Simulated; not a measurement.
# CH2F2Si···H2: what the fields show

```xyz
8

Si   -0.4525    0.5400    0.1990
H     0.1424   -1.9519    1.5553
C     0.3626    0.7661   -1.2443
H     0.5288   -1.9062    0.9146
F     0.0225    0.9929    1.6299
F    -1.8650   -0.1285    0.3887
H    -0.0646    0.4308   -2.1791
H     1.3258    1.2567   -1.2640
```

The product side of a reaction path; geometry: PBE0-D4/def2-TZVP.

All numbers below come from RKS PBE0-D4/def2-TZVPP.

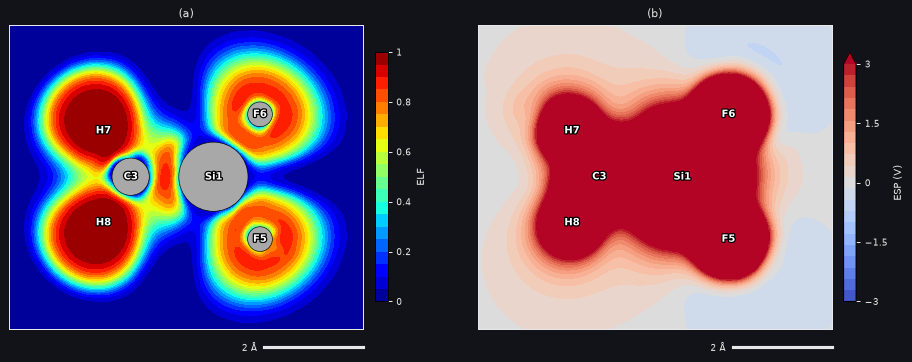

Figure 1. (a) ELF; (b) electrostatic potential on the plane of atoms Si1, C3 and H7. Grey discs cover the atomic cores in the ELF map.

Q: Describe what can be read from this map.

A: The section cuts through Si, C, F and H sites.
Si–F (1.57 Å): the ELF peaks at about 0.85 in the valence shell of F, 0.6 Å from its nucleus, and is about 0.50 at the midpoint.
C–Si (1.67 Å): the ELF peaks at about 0.90 between the atoms, as expected for a covalent bond.
C–H (1.08 Å): the ELF climbs to about 1 towards the hydrogen, as it does in any bond to H: an ordinary covalent bond to hydrogen.
The ELF also peaks beside F5 and F6, away from the bonds: lone-pair regions.
Outside the dense part of the complex the potential is most negative (−0.5 V) near F5 and F6.

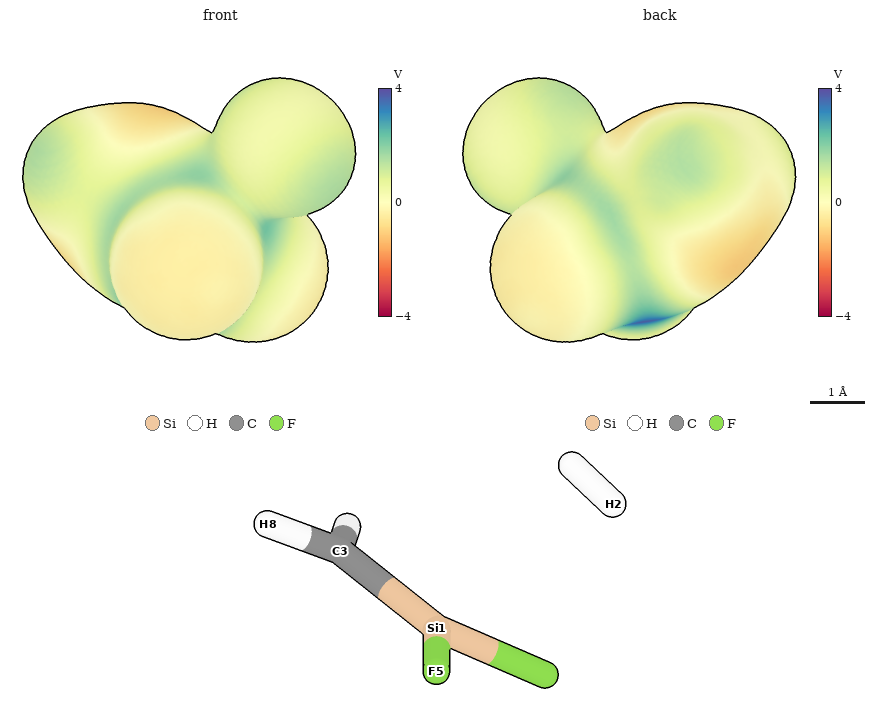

Figure 2. The electrostatic potential painted on the density surface at 0.004 e/bohr³, seen from the front and from behind; red is negative and blue positive. The bare structure is drawn below in the same view.

Q: Where is the surface potential most negative and most positive?

A: The most negative region (about −1.0 V) lies over the π face of C3, the most positive (about +3.3 V) over Si1.

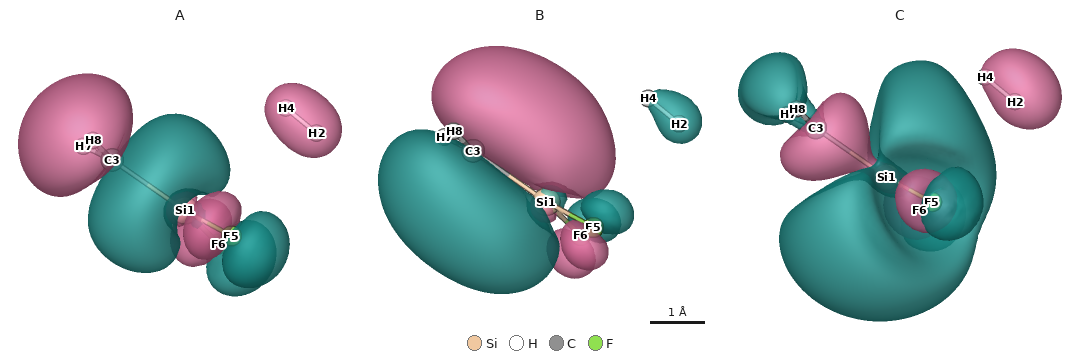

Figure 3. Three frontier orbitals at ±0.06 Å⁻³ᐟ² (teal and pink are the two phases), in no order.

Q: Order the three orbitals by energy and name them.

A: A is the HOMO−1 (−11.21 eV). Its weight (Hirshfeld) is mainly on C3 (about 45 %), Si1 (about 25 %), H7 (about 10 %), H8 (about 10 %), F6 (about 10 %) and F5 (about 10 %). B is the HOMO (−6.68 eV). Its weight (Hirshfeld) is mainly on C3 (about 55 %) and Si1 (about 30 %); π-bonding across C3–Si1. C is the LUMO (−0.64 eV). It lies mainly on Si1 (about 55 %), C3 (about 15 %), F6 (about 10 %) and F5 (about 10 %).

Q: What is the HOMO–LUMO gap?

A: 6.04 eV between the orbital energies.

The PBE0-D4/def2-TZVPP run behind this (8 atoms in its input) took 1.1 s on 2 threads of AMD EPYC 9R45. Launch command: `dft run in.yaml --threads 2 --pin off --events-out ev --progress --plain --max-ram 4352MiB`. The host was shared with other jobs. The program was a development build.
